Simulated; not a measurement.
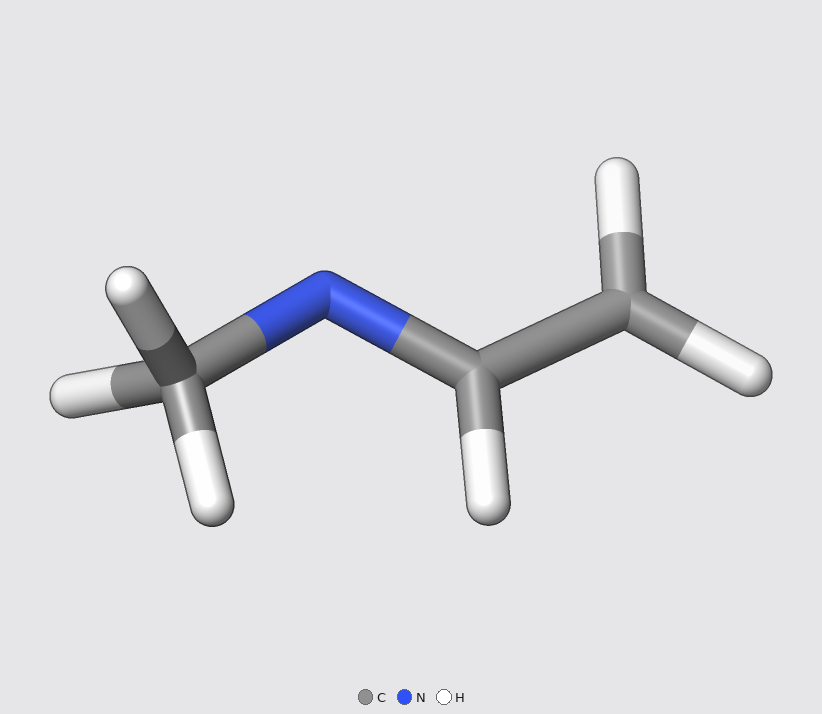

The picture shows the input geometry.

Input file:

```yaml
crystal:
  periodic: [false, false, false]
  atoms:
    - {symbol: C, position_ang: [-0.942272, 1.415647, -1.014021]}
    - {symbol: C, position_ang: [-0.066464, 0.623715, -0.286965]}
    - {symbol: N, position_ang: [-0.374733, -0.598008, 0.059361]}
    - {symbol: C, position_ang: [0.601669, -1.327722, 0.808003]}
    - {symbol: H, position_ang: [-1.907179, 1.020531, -1.305662]}
    - {symbol: H, position_ang: [-0.678519, 2.426052, -1.296928]}
    - {symbol: H, position_ang: [0.905732, 1.049897, -0.003437]}
    - {symbol: H, position_ang: [0.854959, -2.248110, 0.270487]}
    - {symbol: H, position_ang: [1.526433, -0.768296, 1.011299]}
    - {symbol: H, position_ang: [0.163474, -1.645005, 1.760761]}
basis:
  gaussian: {orbitals: def2-SVP}
magnetization: {spin_polarized: true, initial_magnetization: 1}
hamiltonian: {xc: {name: r2SCAN}}
md: {timestep: 1 fs, n_steps: 30, ensemble: nve, temperature: 1000, initial_velocities: maxwell_boltzmann, seed: 930}
```

Command:

```sh
dft run in.yaml --threads 4 --pin off --events-out ev --progress --plain --max-ram 10444MiB
```

Result (its end):

```
mean field -4689.98352328 eV, -172.3537154955 hartree, gradient 2.6e-5 eV, S^2 0.790555; 1 other end points of the search recorded, 0 dependent functions left out
the calculation of the forces begins
reference -4689.98353353 eV, -172.3537158721 hartree; 16, 15 occupied and 70, 71 virtual orbitals, 994 factors
md step    30: t =    30.00 fs  T =   415.0 K  F+E_penalty+E_count = -4689.98352328 eV  E_kin = 0.429166 eV  conserved = -4689.55435763 eV  (36 SCF iters)
Total energy: -4689.98353353 eV, -172.3537158721 hartree
Atom 0 at    -0.957080     1.470322    -1.002461 Å, force    -0.346464    -0.969989    -3.129799 eV/Å
Atom 1 at    -0.104651     0.595569    -0.276584 Å, force     0.950075     2.867793     1.648530 eV/Å
Atom 2 at    -0.376546    -0.605278     0.082365 Å, force    -0.202403    -0.914713     0.015071 eV/Å
Atom 3 at     0.627737    -1.341772     0.787758 Å, force     0.129344     0.329239     1.721208 eV/Å
Atom 4 at    -1.807056     0.948119    -1.629377 Å, force     1.245927     1.160842     1.426330 eV/Å
Atom 5 at    -0.439153     2.339583    -1.543190 Å, force    -0.954632    -0.808208     1.101546 eV/Å
Atom 6 at     0.784494     1.194721     0.217877 Å, force    -0.672169    -1.203771    -0.919185 eV/Å
Atom 7 at     0.724751    -2.296586     0.265141 Å, force     0.380349    -0.366738     0.055937 eV/Å
Atom 8 at     1.619474    -0.805927     0.901970 Å, force    -0.522983    -0.376466    -0.343310 eV/Å
Atom 9 at     0.328440    -1.592520     1.884230 Å, force    -0.007043     0.282012    -1.576328 eV/Å
Dipole moment:     0.251760     0.068706     0.012470 e Å
```

Self-consistency was reached.

The calculation behind this (10 atoms in its input) took 56 s of wall time on 4 threads of Arm Neoverse V1. The host was shared, so the time is rough. The program was a development build.
